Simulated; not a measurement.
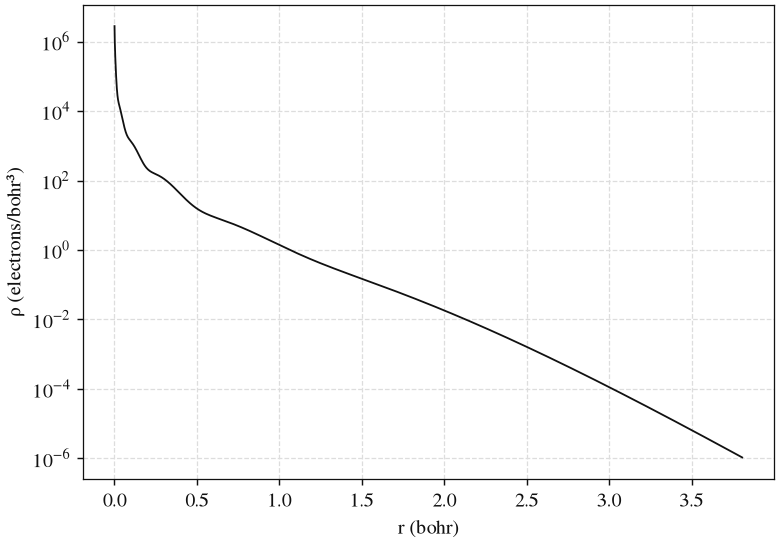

System: Np¹²⁺ (Z = 93, 81 electrons), configuration [Xe] 4f14 5d10 6s1 6p2 (high spin). Level of theory: scalar-relativistic Kohn-Sham, PBE, spin-polarised, spherical densities, finite nucleus. Computed with the in-house radial solver.

The plot shows the electron density ρ(r) on a logarithmic scale.

> Describe it and give its main numbers.

The density falls from 2.8×10⁶ electrons/bohr³ at the inner end (r = 0.00054 bohr) to 0.001 at r = 2.59 bohr, a common measure of the size of an atom or ion. The steps in the slope mark the shells; the radial density has its minima at 0.017, 0.074 and 0.21 bohr.

The run behind this took 0.37 s of wall time on one thread (processor not recorded).
